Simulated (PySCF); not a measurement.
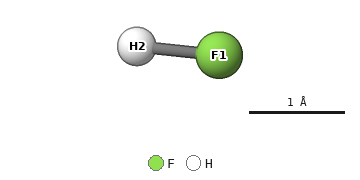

Figure 1. The starting structure (ball-and-stick view, seen at an oblique angle; atoms are numbered from 1 in the order of the input). Bond lengths as drawn: F–H 0.94 Å.

**Geometry relaxation, with input and output: HF**

HF, computed with RKS PBE0-D4/def2-TZVP, density fitting (PySCF 2.14.0).

**Input file**
```python
import json, numpy as np
from pyscf import gto, scf, dft, mp, cc
EV, BOHR = 27.211386245988, 0.529177210903
mol = gto.M(atom="""
F -1.472953 -2.256691 0.918476
H -1.084242 -1.447597 0.652086
""", basis="def2-tzvp", charge=0, spin=0, max_memory=8670, verbose=0)
def mean_field(mol, dm=None):
    mf = dft.RKS(mol, xc="pbe0").density_fit()
    mf.conv_tol = 1e-9; mf.grids.level = 4
    mf.kernel(dm0=dm)
    if not mf.converged: mf = mf.newton().run(mf.mo_coeff, mf.mo_occ)
    assert mf.converged
    return mf
def d4(mol):
    from pyscf.dispersion.dftd4 import DFTD4Dispersion
    real = gto.M(atom=[(mol.atom_pure_symbol(i), mol.atom_coord(i)) for i in range(2)], unit='B', charge=mol.charge, spin=None, basis='def2-svp', verbose=0)
    r = DFTD4Dispersion(real, xc="pbe0", atm=True).get_dispersion(grad=True); return r["energy"], r["gradient"]
def energy_and_gradient(mol, dm=None):
    mf = mean_field(mol, dm); e, g = d4(mol)
    return mf, (mf.e_tot + e) * EV, (mf.nuc_grad_method().kernel()[:2] + g) * EV / BOHR
out = {}
# rational-function steps on a BFGS-updated Hessian; the first Hessian (eV/A^2) comes from GFN2-xTB
H = np.load("h0.npy"); x = mol.atom_coords(unit="A").ravel(); dm = old = None; trust = 0.2; steps = []
for it in range(90):
    mol.set_geom_(x.reshape(-1, 3), unit="A"); mf, e, g = energy_and_gradient(mol, dm); g = g.ravel(); dm = mf.make_rdm1()
    print(f"relax step {it + 1}: E = {e:.6f} eV, largest force component {abs(g).max():.4f} eV/A", flush=True); steps.append([e, x.reshape(-1, 3).tolist(), (-g).reshape(-1, 3).tolist()])
    if abs(g).max() < 0.008: out['converged'] = True; break
    if old is not None:
        s, z = x - old[0], g - old[1]
        if s @ z > 1e-8: H = H + np.outer(z, z) / (s @ z) - np.outer(H @ s, H @ s) / (s @ H @ s)
        trust = max(0.03, trust / 2) if e > old[2] + 1e-4 else min(0.35, trust * 1.3)
    w, V = np.linalg.eigh(H); w = np.maximum(abs(w), 0.08); f = V.T @ g; M = np.diag(np.append(w, 0.0)); M[-1, :-1] = M[:-1, -1] = f
    dx = V @ (-f / (w - np.linalg.eigvalsh(M)[0])); big = np.linalg.norm(dx.reshape(-1, 3), axis=1).max(); dx *= min(1, trust / big)
    old = (x, g, e); x = x + dx
out.update(energy=e, forces=steps[-1][2], positions=steps[-1][1], steps=steps)
out['s2'] = mf.spin_square()[0]; out['nelec'] = mol.nelec
print(f"Total energy {out['energy']:.6f} eV, <S^2> {out['s2']:.4f}")
json.dump(out, open("out.json", "w"), default=float)
```

Machine: 4 threads of Arm Neoverse V1, 23 GiB of memory available, shared host.

Launch command:
```bash
OMP_NUM_THREADS=4 python run.py
```

**What the program printed**
```
relax step 1: E = -2731.796120 eV, largest force component 0.8057 eV/A
relax step 2: E = -2731.803565 eV, largest force component 0.1655 eV/A
relax step 3: E = -2731.803861 eV, largest force component 0.0099 eV/A
relax step 4: E = -2731.803862 eV, largest force component 0.0002 eV/A
```

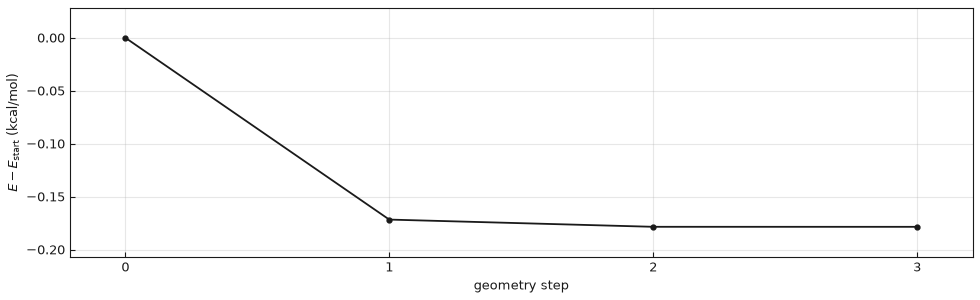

Figure 2. Progress of the relaxation, step by step (the first geometry is step 0 here and step 1 in the log). The largest moves after the best rigid fit, 0.008 Å, are those of F1 and H2. Largest moves by element: H 0.008 Å, F 0.008 Å. Among the contacts that change: F1–H2 0.936 → 0.920 Å. The energy falls by 0.18 kcal/mol in 3 geometry steps. Largest force component: 0.81 eV/Å at the start, 0.00019 eV/Å at the end. (Atoms are counted from 1 in the order of the input.)

```
Total energy -2731.803862 eV, <S^2> 0.0000
```

**Trajectory as extended XYZ (Å, eV, eV/Å), 4 frames, from step=1 to step=4**
```
2
Properties=species:S:1:pos:R:3:forces:R:3 step=1 energy=-2731.79612
F    -1.4730   -2.2567    0.9185    0.3870   0.8055  -0.2653
H    -1.0842   -1.4476    0.6521   -0.3871  -0.8057   0.2653
2
Properties=species:S:1:pos:R:3:forces:R:3 step=2 energy=-2731.80357
F    -1.4693   -2.2490    0.9156   -0.0795  -0.1655   0.0544
H    -1.0886   -1.4567    0.6549    0.0794   0.1654  -0.0544
2
Properties=species:S:1:pos:R:3:forces:R:3 step=3 energy=-2731.80386
F    -1.4704   -2.2511    0.9160    0.0047   0.0098  -0.0033
H    -1.0883   -1.4558    0.6545   -0.0047  -0.0099   0.0032
2
Properties=species:S:1:pos:R:3:forces:R:3 step=4 energy=-2731.80386
F    -1.4708   -2.2518    0.9158    0.0000   0.0001  -0.0001
H    -1.0887   -1.4566    0.6545   -0.0001  -0.0002   0.0001
```

**Summary**

```json
{"quantity": "outcome", "value": "converged"}
{"quantity": "total energy", "value": "−2731.8039 eV"}
{"quantity": "largest force (length of the vector) at the end", "value": "under 0.001 eV/Å"}
{"quantity": "wall time", "value": "1.9 s (CPU time 4 s)"}
{"quantity": "peak memory", "value": "0.31 GiB"}
```
